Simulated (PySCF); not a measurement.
## Electronic structure of C$_{6}$H$_{4}$BF$_{2}$O (SMILES [O]c1cccc(B(F)F)c1) (doublet) in real space

Input file:

```
{"job": {"kind": "epr", "basis": "pcH-1"}, "charge": 0, "multiplicity": 2}
O     -2.126197     2.089729     0.274071
C     -1.402891     1.096055     0.147976
C     -1.947289    -0.242801     0.005790
C     -1.130296    -1.330925    -0.131518
C      0.256734    -1.184001    -0.139135
C      0.857626     0.086476    -0.006160
B      2.412856     0.230983    -0.018520
F      3.220752    -0.801701    -0.151131
F      3.024094     1.389377     0.101065
C      0.045963     1.193318     0.133666
H     -3.022833    -0.337046     0.012178
H     -1.555816    -2.318874    -0.236195
H      0.891497    -2.050257    -0.250025
H      0.475122     2.179193     0.235771
```

Run with:

```sh
OMP_NUM_THREADS=1 python probes_run.py task.json out
```

Geometry: GFN2-xTB.

These are results of UKS B3LYP, pcH-1 on B C F H O, non-relativistic, mean-field spin-orbit, GIAO (PySCF), not measurements.

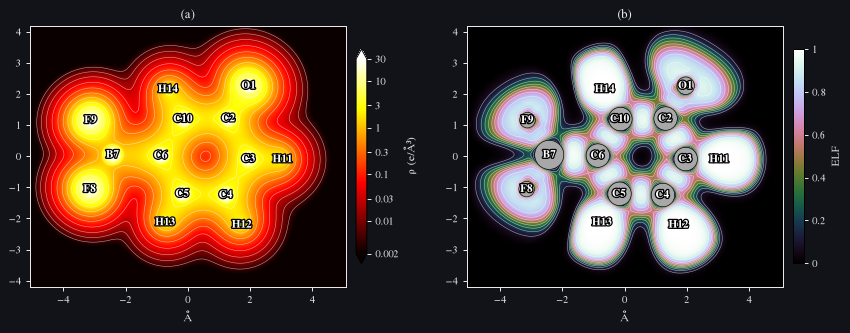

Figure 1. (a) electron density; (b) ELF on the molecular plane. Grey discs cover the atomic cores in the ELF map.

> What do the fields say about this system?

Atoms in the plane: O, C, B, F and H.
C–O (1.24 Å): the density is about 3.1 e/Å³ at the midpoint; the ELF peaks at about 0.85 between the atoms: a polar covalent bond.
B–F (1.32 Å): ρ is about 2.3 e/Å³ halfway; the ELF peaks at about 0.85 between the atoms: a shared but strongly polarised pair.
C–C (1.37 Å): the density is about 2.2 e/Å³ at the midpoint; the ELF peaks at about 0.95 between the atoms, as expected for a covalent bond.
C–B (1.56 Å): ρ is about 1.5 e/Å³ halfway; the ELF peaks at about 1 between the atoms: a shared electron pair.
C–H (1.08 Å): ρ at the midpoint is about 2.1 e/Å³; the ELF climbs to about 1 towards the hydrogen, as it does in any bond to H; an ordinary covalent bond to hydrogen.
The ELF also peaks beside F8, F9 and O1, away from the bonds: non-bonding electrons, paired or unpaired.

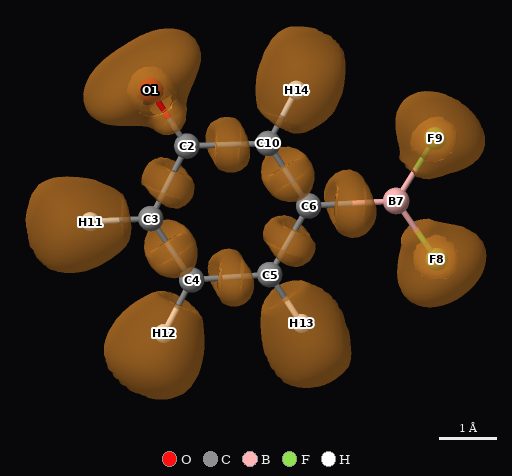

Figure 2. Isosurface of the ELF at 0.75 (orange), seen at a tilt. Only the valence region is drawn (cores and ρ < 0.01 e/Å³ removed).

> Where are the electrons localised?

The surface consists of one region between bonded B–C atoms (shared pairs), six regions between bonded C–C atoms (shared pairs), four regions around hydrogen nuclei, two regions on F in which the atom's valence shell and bonds are merged and one region on O in which the atom's valence shell and bonds are merged.

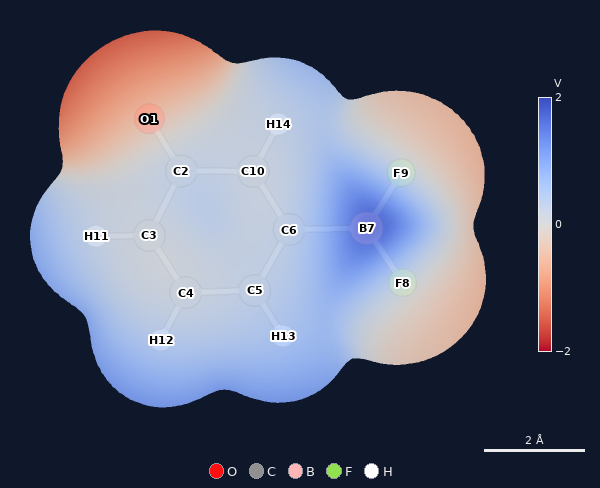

Figure 3. The electrostatic potential painted on the density surface at 0.001 e/bohr³, seen across its widest extent; the colour scale runs from red (negative) to blue (positive).

> Where is the surface potential most negative and most positive?

The most negative region (about −1.5 V) lies over O1, the most positive (about +1.6 V) over B7. O1 is the likeliest acceptor of a hydrogen bond.

Cost: the PySCF run behind this (14 atoms in its input) took 84 s (wall time) on one thread of Arm Neoverse V1, with a peak memory of 0.97 GiB. The host was shared, so the time is rough.
